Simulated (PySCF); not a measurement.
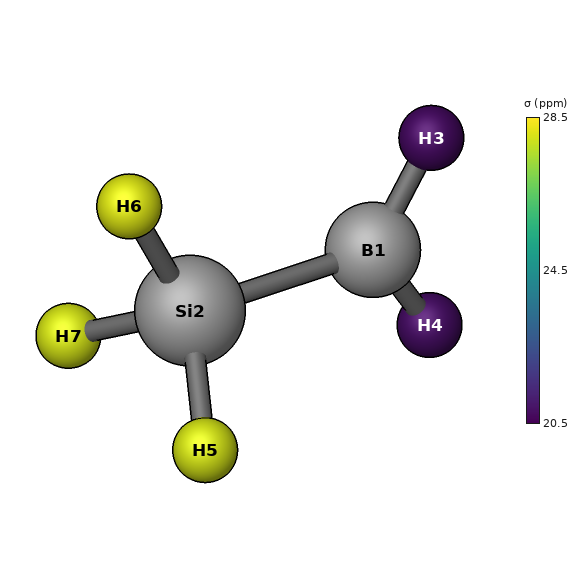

Atoms are coloured by their isotropic NMR shieldings (H only, the others grey). The computed structure is the end point of a GFN2-xTB optimisation. No frequency run is at hand to confirm it as a minimum. Method: GIAO PBE0/pcSseg-1 NMR shielding, non-relativistic, gas phase (PySCF 2.14.0).

List the isotropic NMR shieldings of the H atoms.

| atom | σ (ppm) |
| --- | --- |
| H3 | 20.78 |
| H4 | 20.87 |
| H5 | 27.94 |
| H6 | 28.05 |
| H7 | 27.94 |

The geometry is semi-empirical. Around B, Si such bond lengths and angles can be off by a tenth of an ångström or more and by several degrees, and values that hang on the shape move with them.

The PBE0/pcSseg-1 NMR shielding run behind this (7 atoms in its input) took 2.6 s on one thread (processor not recorded).
